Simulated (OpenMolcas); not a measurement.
# C4H2N (1-cyano propargyl radical): UTPSSh/ANO-S-VDZ

Aim: the vertical doublet–quartet gap of C4H2N (1-cyano propargyl radical) at UTPSSh/ANO-S-VDZ, from 2 runs. 

The calculation is run with OpenMolcas 26.06.

9 further runs of the same task are left out: 9 set aside as unsound or not needed.

## (1) The structure to begin with

C4H2N has 7 atoms, charge 0, and is taken as a doublet. SMILES: `C#C[CH]C#N`. The coordinates come from a GFN2-xTB relaxation.

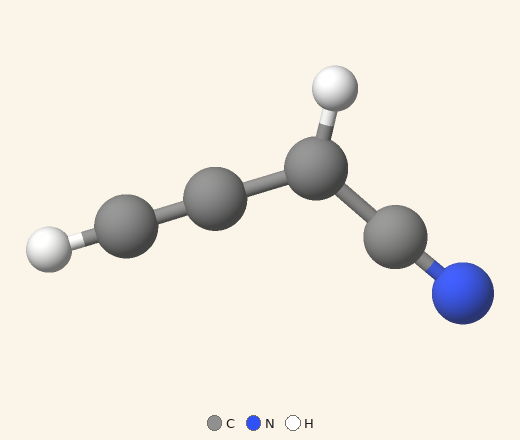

The structure, seen from a chosen angle (carbon grey, nitrogen blue, hydrogen white).

## (2) Energy and gradient at UTPSSh/ANO-S-VDZ

File geom.xyz:

```xyz
7

C     -0.560860    -0.433640     1.767290
C     -0.003920    -0.226810     0.709740
C      0.617580     0.012820    -0.489780
C     -0.067240     0.517210    -1.575560
N     -0.622970     0.937090    -2.497130
H     -1.036270    -0.615870     2.684630
H      1.673680    -0.190800    -0.599190
```

File job.inp:

```
&GATEWAY
 COORD=geom.xyz
 BASIS=ANO-S-VDZ
 GROUP=NoSym

&SEWARD

&SCF
 UHF
 SPIN=2
 KSDFT=HYB_MGGA_XC_TPSSH
 THRESHOLDS=1e-06 0.001 0.001 0.01
 PRORBITALS=1 1

&ALASKA
```

Command:

```
export MOLCAS_MEM=1860
pymolcas job.inp > job.log
```

Output, cut to the lines that bear on the results:

```text
--- Start Module: gateway ---
[...]
--- Stop Module: gateway /rc=_RC_ALL_IS_WELL_ ---
[...]
      Basis functions           49
[...]
--- Start Module: scf ---
[...]
       Convergence after  13 Iterations
[...]
::    Total KS-DFT energy                            -208.2179057450
[...]
      Total spin, S                                     0.5128766089
[...]
      Total electronic charge=   33.000000
      Total            charge=   -0.000000
[...]
      Dipole Moment (debye):
      Origin of the operator (angstrom)=   -0.1289    0.1678   -0.4362
                   X=  1.3963E+00               Y= -1.3699E+00               Z=  3.3121E+00           Total=  3.8466E+00
      Quadrupole Moment (debye*angstrom):
[...]
--- Stop Module: scf /rc=_RC_ALL_IS_WELL_ ---
[...]
--- Start Module: alaska ---
[...]
 *              Molecular gradients               *
 **************************************************
  Irreducible representation: a
 ------------------------------------------------------------------------------------------
                              X                       Y                       Z
 ------------------------------------------------------------------------------------------
  C1                1.54771237672149E-02    6.34664004554297E-03   -3.11291748831444E-02
  C2               -1.76334689605913E-02   -5.37049781666923E-03    2.98281801383617E-02
  C3               -8.02100354932644E-03    3.67400759912484E-03   -6.04412730952308E-03
  C4               -3.67558028605521E-02    2.68758893078824E-02   -5.76898399582531E-02
  N5                6.31972868919330E-02   -4.80113681509717E-02    1.05334843362584E-01
  H6                2.33629995531048E-02    8.77671064754326E-03   -4.45326720962065E-02
  H7               -3.96271348417776E-02    7.70861836755288E-03    4.23279074616772E-03
 ------------------------------------------------------------------------------------------
--- Stop Module: alaska /rc=_RC_ALL_IS_WELL_ ---
[...]
```

It took 14 s on 1 thread of Arm Neoverse V1, shared host; peak memory 0.38 GiB.

## (3) The quartet, same level

geom.xyz is that of step 2.

File job.input:

```
* C4H2N Kohn-Sham DFT
>>> EXPORT MOLCAS_PRINT=2
&GATEWAY
Coord = geom.xyz
Basis = ANO-S-VDZ
Group = NoSym
&SEWARD
&SCF
UHF
Spin = 4
KSDFT = HYB_MGGA_XC_TPSSH
Thresholds = 1e-06 0.001 0.001 0.01
PrOrbitals = 1 1
&ALASKA
```

Command:

```
export MOLCAS_MEM=1860
pymolcas job.input > job.log
```

Output, cut to the lines that bear on the results:

```text
--- Start Module: gateway ---
[...]
--- Stop Module: gateway /rc=_RC_ALL_IS_WELL_ ---
[...]
      Basis functions           49
[...]
--- Start Module: scf ---
[...]
       Convergence after  19 Iterations
[...]
::    Total KS-DFT energy                            -208.0119110961
[...]
      Total spin, S                                     1.5059949395
[...]
      Total electronic charge=   33.000000
      Total            charge=   -0.000000
[...]
      Dipole Moment (debye):
      Origin of the operator (angstrom)=   -0.1289    0.1678   -0.4362
                   X=  1.3467E+00               Y= -1.3594E+00               Z=  3.3119E+00           Total=  3.8249E+00
      Quadrupole Moment (debye*angstrom):
[...]
--- Stop Module: scf /rc=_RC_ALL_IS_WELL_ ---
[...]
--- Start Module: alaska ---
[...]
 *              Molecular gradients               *
 **************************************************
  Irreducible representation: a
 ------------------------------------------------------------------------------------------
                              X                       Y                       Z
 ------------------------------------------------------------------------------------------
  C1                1.23383354366499E-01    4.56185895262240E-02   -2.33521694556442E-01
  C2               -1.30533755327813E-01   -4.73195968832045E-02    2.44284339275338E-01
  C3                7.61238462792591E-03    7.36963806178825E-03   -2.87945449321279E-02
  C4               -4.07114619325735E-02    2.67793395470957E-02   -5.46477228193338E-02
  N5                6.75225509601169E-02   -4.97237869658207E-02    1.07645880827373E-01
  H6                2.40008170543935E-02    8.77103116271338E-03   -4.49740280101065E-02
  H7               -5.12738897485754E-02    8.50478555118772E-03    1.00077702152458E-02
 ------------------------------------------------------------------------------------------
--- Stop Module: alaska /rc=_RC_ALL_IS_WELL_ ---
[...]
```

Run time: 18 s. Hardware: 1 thread of Arm Neoverse V1, shared host; peak memory 0.38 GiB.

## (4) Outcome

Level: UTPSSh/ANO-S-VDZ.

| quantity | value |
| --- | --- |
| doublet: total energy | -208.21791 Eh |
| doublet: dipole moment | 3.85 D |
| doublet: HOMO energy (highest over α and β) | -6.66 eV |
| doublet: LUMO energy (lowest over α and β) | -4.31 eV |
| doublet: ⟨S²⟩ | 0.776 |
| quartet: total energy | -208.01191 Eh |
| quartet: dipole moment | 3.82 D |
| quartet: HOMO energy (highest over α and β) | -3.00 eV |
| quartet: ⟨S²⟩ | 3.774 |
| vertical energy of the quartet above the doublet | 5.605 eV |

What this shows: This program's gradients are faulty for this kind of reference, so any forces in the log (quartet) can't be trusted; the energy can. This program's gradients are faulty for this kind of reference, so any forces in the log (doublet) can't be trusted; the energy can. At this shape the quartet lies 5.61 eV (129 kcal/mol) above the doublet.
